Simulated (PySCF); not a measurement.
## Run report: SiPH3O2, geometry relaxation (part 1 of 3)

SiPH3O2, computed with B97-1/3-21G, RKS, dispersion D3(BJ), SS(V)PE solvent diethylether (PySCF 2.14.0).

The geometry: force field. Figures and captions count atoms from 1; the log counts them from 0 in places.

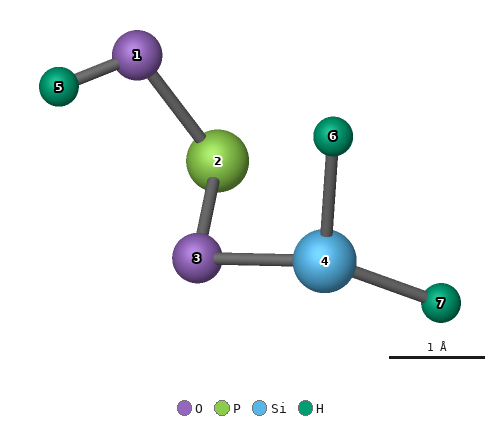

Figure 1. The starting structure (ball-and-stick view, seen at a tilt; atoms are numbered from 1 in the order of the input). Bond lengths as drawn: H–O 0.97 Å, H–Si 1.44 to 1.53 Å, O–P 1.54 to 1.56 Å and O–Si 1.67 Å.

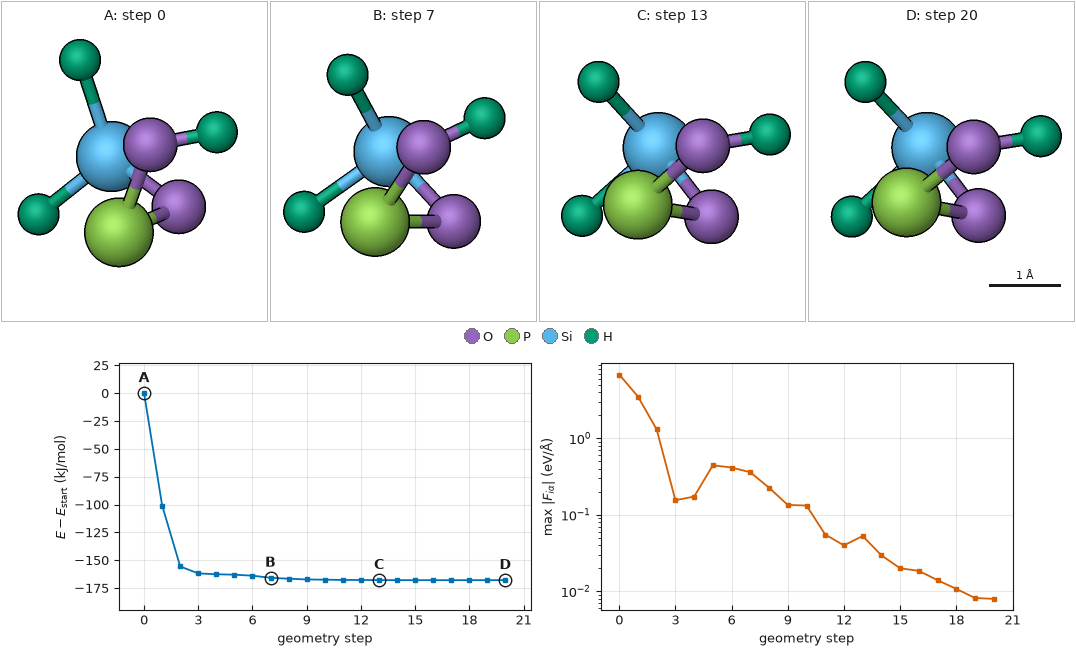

Figure 2. Frames of the relaxation (ball-and-stick view, seen at an oblique angle) above the curves, on which the letters mark them (steps are counted from 0).

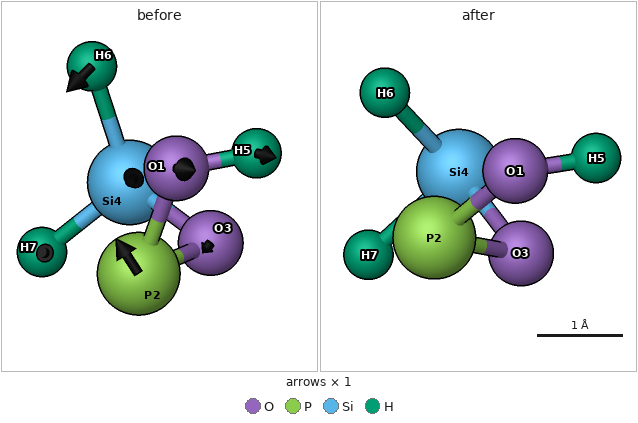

Figure 3. Before (left) and after (right) the relaxation, at one scale (ball-and-stick view, seen at an oblique angle). The black arrows give the displacements, at true length. Over 20 geometry steps the energy falls by 167.9 kJ/mol. The largest force component goes from 6.8 to 0.008 eV/Å. P2 moves most after the best rigid fit: 0.51 Å. Largest moves by element: P 0.51 Å, H 0.45 Å, O 0.40 Å, Si 0.35 Å. Among the contacts that change: O3–Si4 1.668 → 1.871 Å, O1–P2 1.558 → 1.680 Å, P2–O3 1.544 → 1.656 Å, Si4–H7 1.437 → 1.537 Å. Among the angles that change: O3–Si4–H7 116.0° → 100.9°, H6–Si4–H7 115.3° → 100.3°, O3–Si4–H6 109.5° → 95.5°. (Atoms are counted from 1 in the order of the input.)

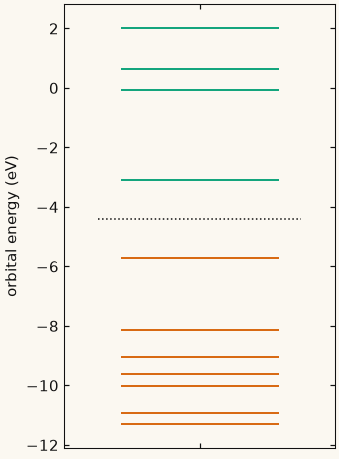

Figure 4. Orbital energies near the frontier; the dotted line parts filled from empty levels, and levels within 0.02 eV of each other stand side by side. Highest filled −5.72 eV, lowest empty −3.10 eV, 2.62 eV apart.

The input that produced these results follows, with the program's output.

### Input (run.py)
```python
# OP1O[SiH2]1
from pyscf import gto, dft, solvent
from pyscf.geomopt.geometric_solver import kernel as optimise

molecule = gto.M(
    atom='geometry.xyz',
    basis='3-21g',
    verbose=3,
    cart=True,
    charge=0,
    max_memory=1860,
    spin=0,
)

calc0 = dft.RKS(molecule)
calc0.xc = 'b97-1'
calc0 = calc0.density_fit(auxbasis='cc-pvqz-jkfit')
calc0 = calc0.PCM()
calc0.with_solvent.method = 'SS(V)PE'
calc0.with_solvent.eps = 4.24  # diethylether
calc0.disp = 'd3bj'
converged, mol_eq = optimise(calc0, maxsteps=100)
print('converged:', converged)
print(mol_eq.tostring())

calc0.reset(mol_eq)
molecule = mol_eq
calc0.kernel()
e_tot = calc0.e_tot
print(f'total energy: {e_tot:.8f} hartree')
```

### File geometry.xyz
```
7

O     -1.512200     0.035300    -1.068300
P     -0.094900    -0.576400    -1.277000
O      0.080900    -0.963800     0.207400
Si     1.027100     0.170300     0.983200
H     -2.080700    -0.503900    -0.500600
H      0.259800     1.484000     1.093500
H      2.381100     0.286500     0.516000
```

Launched with:
```bash
OMP_NUM_THREADS=1 python run.py
```

### What the program printed
```
#|     Arguments passed to driver run_optimizer():      |#
customengine              <pyscf.geomopt.geometric_solver.PySCFEngine object>
maxiter                   100
----------------------------------------------------------
Custom engine selected.
Bonds will be generated from interatomic distances less than 1.20 times sum of covalent radii
21 internal coordinates being used (instead of 21 Cartesians)
Internal coordinate system (atoms numbered from 1):
Distance 1-2
Distance 1-5
Distance 2-3
Distance 3-4
Distance 4-6
Distance 4-7
Angle 2-1-5
Angle 1-2-3
Angle 2-3-4
Angle 3-4-6
Angle 3-4-7
Angle 6-4-7
Dihedral 5-1-2-3
Dihedral 1-2-3-4
Dihedral 2-3-4-6
Dihedral 2-3-4-7
Translation-X 1-7
Translation-Y 1-7
Translation-Z 1-7
Rotation-A 1-7
Rotation-B 1-7
Rotation-C 1-7
<class 'geometric.internal.Distance'> : 6
<class 'geometric.internal.Angle'> : 6
<class 'geometric.internal.Dihedral'> : 4
<class 'geometric.internal.TranslationX'> : 1
<class 'geometric.internal.TranslationY'> : 1
<class 'geometric.internal.TranslationZ'> : 1
<class 'geometric.internal.RotationA'> : 1
<class 'geometric.internal.RotationB'> : 1
<class 'geometric.internal.RotationC'> : 1
> ===== Optimization Info: ====
> Job type: Energy minimization
> Maximum number of optimization cycles: 100
> Initial / maximum trust radius (Angstrom): 0.100 / 0.300
> Convergence Criteria:
> Will converge when all 5 criteria are reached:
>  |Delta-E| < 1.00e-06
>  RMS-Grad  < 3.00e-04
>  Max-Grad  < 4.50e-04
>  RMS-Disp  < 1.20e-03
>  Max-Disp  < 1.80e-03
> === End Optimization Info ===

Geometry optimization cycle 1
Cartesian coordinates (Angstrom)
 Atom        New coordinates             dX        dY        dZ
   O  -1.512200   0.035300  -1.068300    0.000000  0.000000  0.000000
   P  -0.094900  -0.576400  -1.277000    0.000000  0.000000  0.000000
   O   0.080900  -0.963800   0.207400    0.000000  0.000000  0.000000
  Si   1.027100   0.170300   0.983200    0.000000  0.000000  0.000000
   H  -2.080700  -0.503900  -0.500600    0.000000  0.000000  0.000000
   H   0.259800   1.484000   1.093500    0.000000  0.000000  0.000000
   H   2.381100   0.286500   0.516000    0.000000 -0.000000  0.000000

WARN: Mole.unit (angstrom) is changed to Bohr

WARN: PCM is an experimental feature. It is still in testing.
Features and APIs may be changed in the future.

converged SCF energy = -778.782769642822
--------------- PCMDFRKS_Scanner (+PCM) gradients ---------------
         x                y                z
0 O     0.0995264060    -0.0551034503     0.0245013311
1 P    -0.0861362478    -0.0135452922     0.1329920154
2 O    -0.0008263169     0.1107696552    -0.1113091201
3 Si    -0.0076217581    -0.0521844381    -0.0470533909
4 H     0.0228638133     0.0070892726    -0.0197632909
5 H    -0.0068288271     0.0033939783     0.0076392051
6 H    -0.0211055364    -0.0007863301     0.0124656245
----------------------------------------------
cycle 1: E = -778.782769643  dE = -778.783  norm(grad) = 0.264895
Step    0 : Gradient = 1.001e-01/1.590e-01 (rms/max) Energy = -778.7827696428
Hessian Eigenvalues: 2.30000e-02 2.30000e-02 2.30000e-02 ... 5.38743e-01 6.03488e-01 6.37320e-01

Geometry optimization cycle 2
Cartesian coordinates (Angstrom)
 Atom        New coordinates             dX        dY        dZ
   O  -1.591775   0.033879  -1.139626   -0.079575 -0.001421 -0.071326
   P  -0.090591  -0.567766  -1.243968    0.004309  0.008634  0.033032
   O   0.136372  -1.016924   0.291443    0.055472 -0.053124  0.084043
  Si   1.094008   0.183078   1.039310    0.066908  0.012778  0.056110
   H  -2.213744  -0.499434  -0.597339   -0.133044  0.004466 -0.096739
   H   0.297853   1.474322   1.128460    0.038053 -0.009678  0.034960
   H   2.429862   0.327373   0.479557    0.048762  0.040873 -0.036443

WARN: PCM is an experimental feature. It is still in testing.
Features and APIs may be changed in the future.

converged SCF energy = -778.821174034435
--------------- PCMDFRKS_Scanner (+PCM) gradients ---------------
         x                y                z
0 O     0.0431302782    -0.0218813357     0.0128819117
1 P    -0.0424224224    -0.0169451429     0.0580455790
2 O     0.0060793430     0.0684736757    -0.0504087056
3 Si     0.0004121415    -0.0335141537    -0.0265997149
4 H     0.0117744046     0.0029468752    -0.0097604342
5 H    -0.0053171484     0.0014811645     0.0059800810
6 H    -0.0140925526    -0.0011239634     0.0098569046
----------------------------------------------
cycle 2: E = -778.821174034  dE = -0.0384044  norm(grad) = 0.132908
Step    1 : Displace = 9.897e-02/1.650e-01 (rms/max) Trust = 1.000e-01 (=) Grad = 5.023e-02/8.524e-02 (rms/max) E (change) = -778.8211740344 (-3.840e-02) Quality = 0.956
Hessian Eigenvalues: 2.29758e-02 2.30000e-02 2.32197e-02 ... 5.38436e-01 6.12950e-01 6.22720e-01

Geometry optimization cycle 3
Cartesian coordinates (Angstrom)
 Atom        New coordinates             dX        dY        dZ
   O  -1.582259   0.113438  -1.067104    0.009516  0.079559  0.072522
   P   0.011229  -0.405266  -1.172951    0.101820  0.162500  0.071017
   O   0.201808  -1.162305   0.320909    0.065436 -0.145381  0.029466
  Si   1.059532   0.173406   1.092039   -0.034476 -0.009672  0.052729
   H  -2.219617  -0.489731  -0.589251   -0.005873  0.009703  0.008087
   H   0.230957   1.418012   0.902905   -0.066896 -0.056310 -0.225555
   H   2.403642   0.333356   0.446725   -0.026219  0.005983 -0.032833

WARN: PCM is an experimental feature. It is still in testing.
Features and APIs may be changed in the future.

converged SCF energy = -778.842025749478
--------------- PCMDFRKS_Scanner (+PCM) gradients ---------------
         x                y                z
0 O     0.0135198720    -0.0045045164     0.0054356581
1 P    -0.0030295671    -0.0059342506     0.0166347070
2 O     0.0017450734     0.0254450713    -0.0107185114
3 Si    -0.0065921789    -0.0128231578    -0.0105047941
4 H    -0.0024085146    -0.0006651613    -0.0012001567
5 H    -0.0009655194    -0.0011042577    -0.0000503109
6 H    -0.0022352654    -0.0005009228     0.0004896145
----------------------------------------------
cycle 3: E = -778.842025749  dE = -0.0208517  norm(grad) = 0.0406532
Step    2 : Displace = 1.432e-01/2.435e-01 (rms/max) Trust = 1.414e-01 (+) Grad = 1.537e-02/2.767e-02 (rms/max) E (change) = -778.8420257495 (-2.085e-02) Quality = 1.105
Hessian Eigenvalues: 2.28171e-02 2.31124e-02 2.35413e-02 ... 5.33481e-01 5.44339e-01 6.20076e-01

Geometry optimization cycle 4
Cartesian coordinates (Angstrom)
 Atom        New coordinates             dX        dY        dZ
   O  -1.649163   0.080087  -1.136495   -0.066905 -0.033351 -0.069391
   P  -0.020644  -0.387433  -1.202199   -0.031873  0.017833 -0.029248
   O   0.208581  -1.176592   0.303821    0.006773 -0.014287 -0.017088
  Si   1.074965   0.187050   1.101259    0.015432  0.013643  0.009220
   H  -2.233879  -0.504438  -0.575734   -0.014263 -0.014707  0.013518
   H   0.281642   1.458094   0.926340    0.050684  0.040082  0.023435
   H   2.450043   0.339259   0.496709    0.046400  0.005903  0.049984

WARN: PCM is an experimental feature. It is still in testing.
Features and APIs may be changed in the future.

converged SCF energy = -778.844390216611
--------------- PCMDFRKS_Scanner (+PCM) gradients ---------------
         x                y                z
0 O     0.0026851108    -0.0003059519     0.0016098509
1 P    -0.0024411239    -0.0019104604     0.0023648086
2 O     0.0001248072     0.0030153146    -0.0021342621
3 Si    -0.0024687367    -0.0010993482    -0.0019365418
4 H    -0.0000442134    -0.0004997240    -0.0011259548
5 H     0.0007097448     0.0005870885     0.0008911500
6 H     0.0016705042     0.0004223105     0.0005089795
----------------------------------------------
cycle 4: E = -778.844390217  dE = -0.00236447  norm(grad) = 0.00749683
Step    3 : Displace = 5.797e-02/1.006e-01 (rms/max) Trust = 2.000e-01 (+) Grad = 2.834e-03/3.899e-03 (rms/max) E (change) = -778.8443902166 (-2.364e-03) Quality = 1.067
Hessian Eigenvalues: 1.98451e-02 2.32968e-02 2.44652e-02 ... 5.13768e-01 5.42186e-01 6.20854e-01

Geometry optimization cycle 5
Cartesian coordinates (Angstrom)
 Atom        New coordinates             dX        dY        dZ
   O  -1.616662   0.091608  -1.152844    0.032501  0.011521 -0.016349
   P   0.005383  -0.419612  -1.210732    0.026027 -0.032179 -0.008533
   O   0.222554  -1.217370   0.303771    0.013973 -0.040778 -0.000051
  Si   1.056398   0.172868   1.108650   -0.018567 -0.014181  0.007392
   H  -2.189071  -0.414639  -0.508821    0.044808  0.089799  0.066913
   H   0.213500   1.406748   0.899174   -0.068142 -0.051347 -0.027165
   H   2.401815   0.362421   0.455058   -0.048228  0.023162 -0.041650

WARN: PCM is an experimental feature. It is still in testing.
Features and APIs may be changed in the future.

converged SCF energy = -778.844687032397
--------------- PCMDFRKS_Scanner (+PCM) gradients ---------------
         x                y                z
0 O    -0.0007237015     0.0019466228     0.0007445689
1 P    -0.0004760959    -0.0002318180    -0.0030693050
2 O     0.0023148490    -0.0014049167     0.0033690959
3 Si    -0.0018754809     0.0007122210    -0.0012841348
4 H     0.0006095165    -0.0003312558    -0.0004959931
5 H     0.0003912237    -0.0002794129     0.0006171870
6 H     0.0000154029    -0.0002166019     0.0002768858
----------------------------------------------
cycle 5: E = -778.844687032  dE = -0.000296816  norm(grad) = 0.00635519
Step    4 : Displace = 6.829e-02/1.209e-01 (rms/max) Trust = 2.828e-01 (+) Grad = 2.402e-03/4.322e-03 (rms/max) E (change) = -778.8446870324 (-2.968e-04) Quality = 0.882
Hessian Eigenvalues: 1.11762e-02 2.36920e-02 4.39192e-02 ... 5.37259e-01 5.55678e-01 6.25322e-01

Geometry optimization cycle 6
Cartesian coordinates (Angstrom)
 Atom        New coordinates             dX        dY        dZ
   O  -1.646968   0.043029  -1.204357   -0.030306 -0.048580 -0.051513
   P   0.006626  -0.367102  -1.188685    0.001244  0.052510  0.022047
   O   0.197730  -1.193483   0.316897   -0.024824  0.023887  0.013126
  Si   1.074952   0.167727   1.137886    0.018554 -0.005141  0.029236
   H  -2.199908  -0.436155  -0.523306   -0.010837 -0.021517 -0.014486
   H   0.239358   1.404942   0.905048    0.025858 -0.001806  0.005874
   H   2.390286   0.338119   0.425118   -0.011529 -0.024302 -0.029941

WARN: PCM is an experimental feature. It is still in testing.
Features and APIs may be changed in the future.

converged SCF energy = -778.844832611274
--------------- PCMDFRKS_Scanner (+PCM) gradients ---------------
         x                y                z
0 O    -0.0042036768     0.0008138106    -0.0004881511
1 P     0.0036774338     0.0046056432    -0.0045345629
2 O     0.0009501507    -0.0038449550     0.0086457948
3 Si     0.0002575303     0.0011456254    -0.0042724675
4 H     0.0005156694    -0.0002334690    -0.0005570923
5 H     0.0006827542    -0.0016387091     0.0007023468
6 H    -0.0016280222    -0.0006500286     0.0007161329
----------------------------------------------
cycle 6: E = -778.844832611  dE = -0.000145579  norm(grad) = 0.0138492
Step    5 : Displace = 4.554e-02/6.923e-02 (rms/max) Trust = 3.000e-01 (+) Grad = 5.234e-03/9.510e-03 (rms/max) E (change) = -778.8448326113 (-1.456e-04) Quality = 0.532
Hessian Eigenvalues: 9.17361e-03 2.47950e-02 4.88809e-02 ... 5.40307e-01 5.75085e-01 6.19746e-01
```

Cost: the PySCF run behind this (7 atoms in its input) took 9.7 min (wall time) on one thread of Intel Xeon at 2.5 GHz (Skylake/Cascade Lake). The host was shared with other jobs, which can slow a run.
